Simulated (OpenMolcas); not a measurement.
**AlH2O2F (SMILES [OH][Al]([OH])[F]) at OPBE/aug-cc-pVDZ (RICD fitting, PCM benzene)**

What is the energy change on altering one bond length of AlH2O2F at OPBE/aug-cc-pVDZ (RICD fitting, PCM benzene)? 

The calculation is run with OpenMolcas 26.06.

6 further runs of the same task are left out: 1 that didn't finish, 5 set aside as unsound or not needed.

## 1. The molecule

The species is AlH2O2F (6 atoms), meant as a singlet with charge 0. As SMILES, `[OH][Al]([OH])[F]`. Geometry: relaxed at PBE0-D4/def2-TZVP. This is one conformer, not always the lowest.

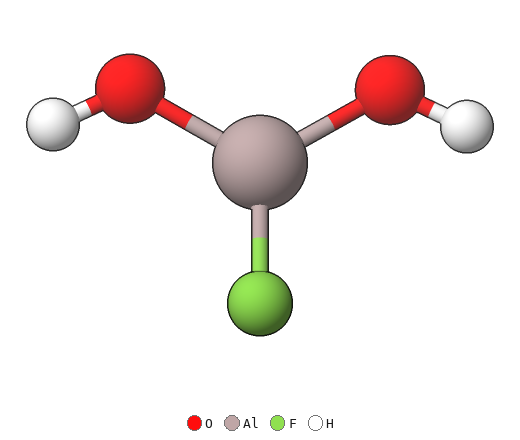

The structure, seen from a chosen angle (oxygen red, aluminium light grey, fluorine green, hydrogen white).

## 2. The charge distribution at OPBE/aug-cc-pVDZ (RICD fitting, PCM benzene)

File mol.inp:

```
&gateway
coord
6
angstrom
O       -0.572600       1.327600      -0.678800
Al      -0.045500      -0.145500      -0.067500
O        1.058000      -0.139600       1.199000
F       -0.598500      -1.564400      -0.695900
H       -1.198300       1.397500      -1.397100
H        1.399100      -0.939600       1.594000
basis = aug-cc-pVDZ
group = NoSym
ricd
rf-input
PCM-Model
Solvent=benzene
End of RF-Input
&seward
&scf
ksdft = OPBE
prorbitals = 1 2
&localisation
cholesky
```

On the command line:

```bash
export MOLCAS_MEM=1860
pymolcas mol.inp > mol.log
```

What it wrote:

```text
--- Start Module: gateway ---
[...]
--- Stop Module: gateway /rc=_RC_ALL_IS_WELL_ ---
[...]
      Basis functions          114
[...]
--- Start Module: scf ---
[...]
       Convergence after  11 Iterations
[...]
::    Total KS-DFT energy                            -493.9673460269
[...]
      Total spin, S                                     0.0000000000
[...]
      Total electronic charge=   40.000000
      Total            charge=   -0.000000
[...]
      Dipole Moment (debye):
      Origin of the operator (angstrom)=   -0.0579   -0.1773   -0.0816
                   X= -2.5103E-01               Y= -6.3912E-01               Z= -2.8328E-01           Total=  7.4279E-01
      Quadrupole Moment (debye*angstrom):
[...]
--- Stop Module: scf /rc=_RC_ALL_IS_WELL_ ---
[...]
--- Start Module: localisation ---
[...]
--- Stop Module: localisation /rc=_RC_ALL_IS_WELL_ ---
[...]
```

It took 10 s on 1 thread of Arm Neoverse V2, shared host; peak memory 0.25 GiB.

Atomic charges (e):

```csv
atom,Mulliken
O1,-0.898
Al2,+2.138
O3,-0.898
F4,-0.686
H5,+0.172
H6,+0.172
```

## 3. The distorted shape

File mol.inp:

```
* AlFH2O2 Kohn-Sham DFT

&GATEWAY
  Coord
  6
  angstrom
  O       -0.606710       1.407599      -0.718300
  Al      -0.079610      -0.065501      -0.107000
  O        1.023890      -0.059601       1.159500
  F       -0.632610      -1.484401      -0.735400
  H       -1.232410       1.477499      -1.436600
  H        1.399100      -0.939600       1.594000
  Basis=aug-cc-pVDZ
  Group=NoSym
  RICD
  RF-Input
  PCM-Model
  Solvent=benzene
  End of RF-Input

&SEWARD

&SCF
  KSDFT=OPBE
  PrOrbitals=1 2

&LOCALISATION
  Cholesky
```

On the command line:

```bash
export MOLCAS_MEM=1860
pymolcas mol.inp > mol.log
```

What it wrote:

```text
--- Start Module: gateway ---
[...]
--- Stop Module: gateway /rc=_RC_ALL_IS_WELL_ ---
[...]
      Basis functions          114
[...]
--- Start Module: scf ---
[...]
       Convergence after  13 Iterations
[...]
::    Total KS-DFT energy                            -493.9614756224
[...]
      Total spin, S                                     0.0000000000
[...]
      Total electronic charge=   40.000000
      Total            charge=   -0.000000
[...]
      Dipole Moment (debye):
      Origin of the operator (angstrom)=   -0.0916   -0.0983   -0.1206
                   X= -1.7703E-01               Y= -7.3190E-01               Z= -1.9754E-01           Total=  7.7848E-01
      Quadrupole Moment (debye*angstrom):
[...]
--- Stop Module: scf /rc=_RC_ALL_IS_WELL_ ---
[...]
--- Start Module: localisation ---
[...]
--- Stop Module: localisation /rc=_RC_ALL_IS_WELL_ ---
[...]
```

Wall time 11 s (1 thread of Arm Neoverse V2, shared host); peak memory 0.25 GiB.

Atomic charges (e):

```csv
atom,Mulliken
O1,-0.899
Al2,+2.130
O3,-1.016
F4,-0.688
H5,+0.173
H6,+0.299
```

## 4. Outcome

At OPBE/aug-cc-pVDZ (RICD fitting, PCM benzene):

| quantity | value |
| --- | --- |
| first shape: total energy | -493.96735 Eh |
| first shape: dipole moment | 0.74 D |
| first shape: HOMO energy | -7.35 eV |
| first shape: LUMO energy | -1.40 eV |
| first shape: HOMO–LUMO gap | 5.95 eV |
| distorted shape: total energy | -493.96148 Eh |
| distorted shape: dipole moment | 0.78 D |
| distorted shape: HOMO energy | -7.28 eV |
| distorted shape: LUMO energy | -1.45 eV |
| distorted shape: HOMO–LUMO gap | 5.83 eV |
| energy change with the O3–H6 bond stretched from 0.955 to 1.051 Å | 0.160 eV |

In words: With the O3–H6 bond stretched from 0.955 to 1.051 Å the energy rises by 0.16 eV (3.7 kcal/mol). The first shape isn't relaxed at this level, so the change isn't measured from a minimum.
